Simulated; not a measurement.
# BF5Si: what the fields show

| atom | x (Å) | y (Å) | z (Å) |
| --- | --- | --- | --- |
| F | 1.4693 | -1.4610 | 0.7761 |
| B | 0.2422 | -1.0676 | 0.5283 |
| F | -0.7421 | -1.8623 | 0.8801 |
| Si | -0.1418 | 0.7094 | -0.3696 |
| F | -0.9238 | 0.4947 | -1.7220 |
| F | -1.0270 | 1.6256 | 0.5597 |
| F | 1.1845 | 1.4932 | -0.6982 |

Geometry: PBE0-D4/def2-TZVP.

The calculation used an electronic-structure code, RKS PBE0-D4/def2-TZVPP.

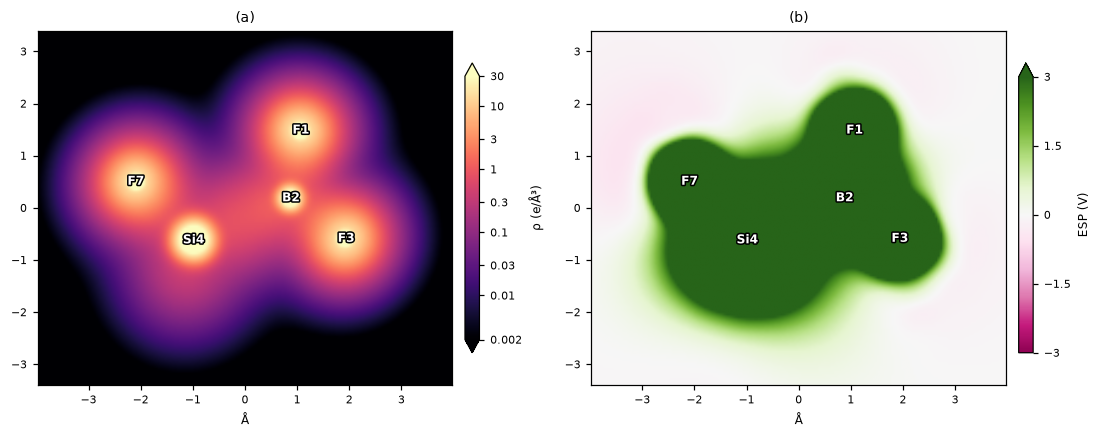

Figure 1. (a) total electron density; (b) molecular electrostatic potential on the plane of atoms B2, Si4 and F7.

Question: What does the map show?

Answer:
- Atoms in the plane: F, B and Si.
- B–F (1.31 Å): ρ at the midpoint is about 2.3 e/Å³.
- Si–F (1.58 Å): ρ is about 1.2 e/Å³ halfway.
- Si–B (2.03 Å): ρ is about 0.86 e/Å³ halfway.
- In this plane, outside the dense part of the molecule, the potential is most negative (−0.5 V) near F7.

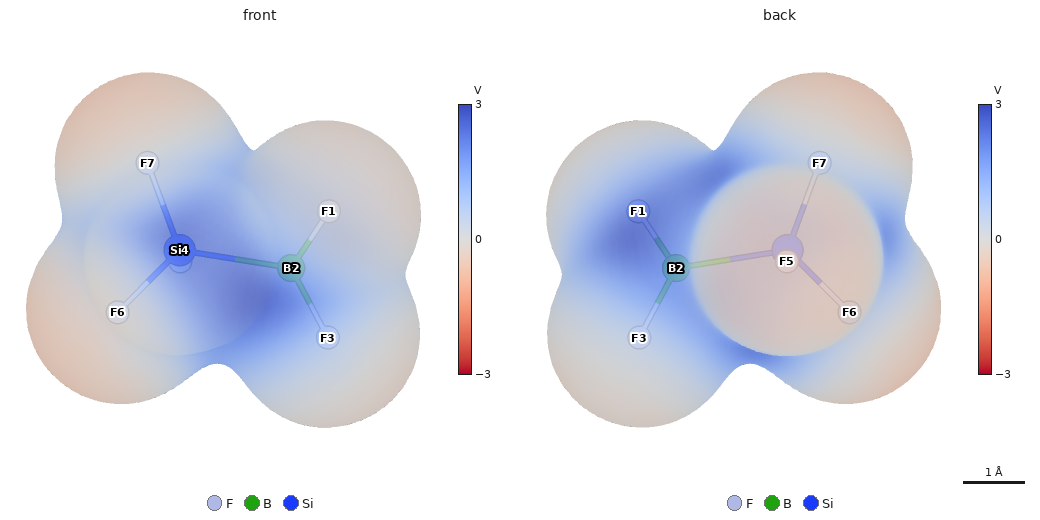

Figure 2. The molecular electrostatic potential painted on the density surface at 0.002 e/bohr³, seen from the front and from behind; the colour scale runs from red (negative) to blue (positive).

Question: Which sites attract a positive test charge, and which a negative one?

Answer: A positive charge is drawn to the negative regions and a negative charge to the positive ones. The most negative region (about −0.5 V) lies over F5, F6 and F7, the most positive (about +2.6 V) over B2.

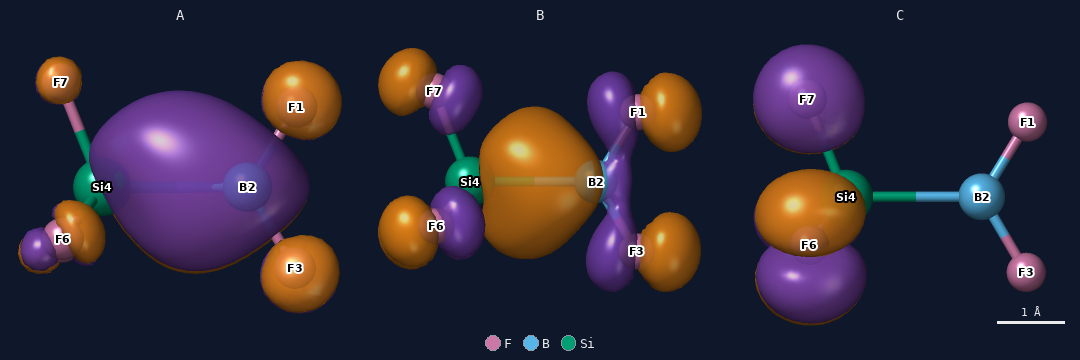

Figure 3. Three frontier orbitals at ±0.1 Å⁻³ᐟ² (orange and purple are the two phases), in no order.

Question: Which picture is the HOMO−1, the HOMO and the LUMO?

Answer: C is the HOMO−1 (−12.44 eV). By Hirshfeld shares it lies mainly on F7 (about 35 %), F5 (about 30 %) and F6 (about 30 %); largely a combination of lone pairs on F7, F5 and F6. B is the HOMO (−10.22 eV). It lies mainly on B2 (about 30 %), Si4 (about 25 %), F3 (about 10 %), F1 (about 10 %), F5 (about 5 %) and F6 (about 5 %). A is the LUMO (−1.90 eV). By Hirshfeld shares it lies mainly on B2 (about 50 %), Si4 (about 25 %), F1 (about 10 %) and F3 (about 10 %).

Question: What is the HOMO–LUMO gap?

Answer: 8.32 eV between the orbital energies.

Run time: a run of the PBE0-D4/def2-TZVPP single point behind this (7 atoms in its input) took 1.6 s on 4 threads of Intel Xeon 6975P-C. Command: `dft run in.yaml --threads 4 --pin off --events-out ev --progress --plain --max-ram 10444MiB`. The host was shared, and the program was a development build.
